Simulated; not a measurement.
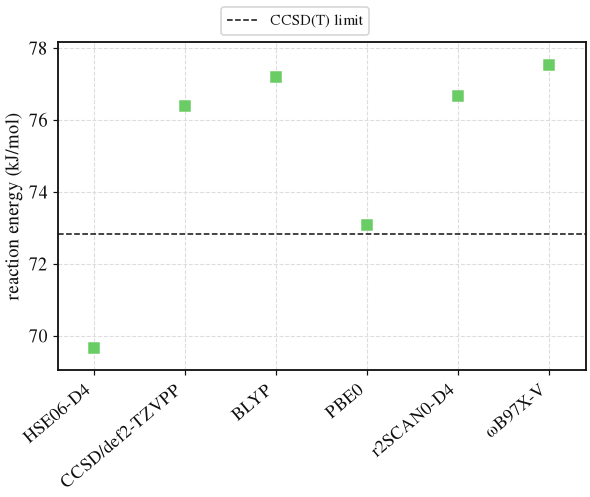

Electronic reaction energy of GeH₃OBr ([OH][GeH2][Br]) + Si₂H₆ ([SiH3][SiH3]) → GeSi₂H₈O ([OH][GeH2][SiH2][SiH3]) + HBr (Br) (SMILES in brackets) at several levels (functionals in def2-TZVPP unless a basis is named), isolated molecules at PBE0-D4 triple-zeta geometries, minima by their frequencies, no zero-point or thermal terms. The line is frozen-core CCSD(T) at the basis limit (MP2 extrapolated from triple and quadruple zeta, plus CCSD(T) less MP2 in a smaller set). No dispersion term is added to BLYP and PBE0. The distance of CCSD/def2-TZVPP to the limit includes basis error.

What do zero-point energy and temperature add?

Zero-point change −5.5 kJ/mol; at 298.15 K and 1 bar the CCSD(T) limit plus thermal terms gives an enthalpy of reaction of 71.1 and a free energy of 68.1 kJ/mol (harmonic PBE0-D4 modes, ideal gas).

Give the values.

```csv
level,kJ/mol,less CCSD(T) limit
HSE06-D4,69.7,−3.2
CCSD/def2-TZVPP,76.4,3.5
BLYP,77.2,4.4
PBE0,73.1,0.2
r2SCAN0-D4,76.7,3.8
ωB97X-V,77.5,4.7
CCSD(T) limit,72.8,0.0
```

Caveats: no scalar relativity up to krypton; outer-core shells are correlated without core-valence functions, which makes the correlated values less sure; one conformer of each flexible molecule.
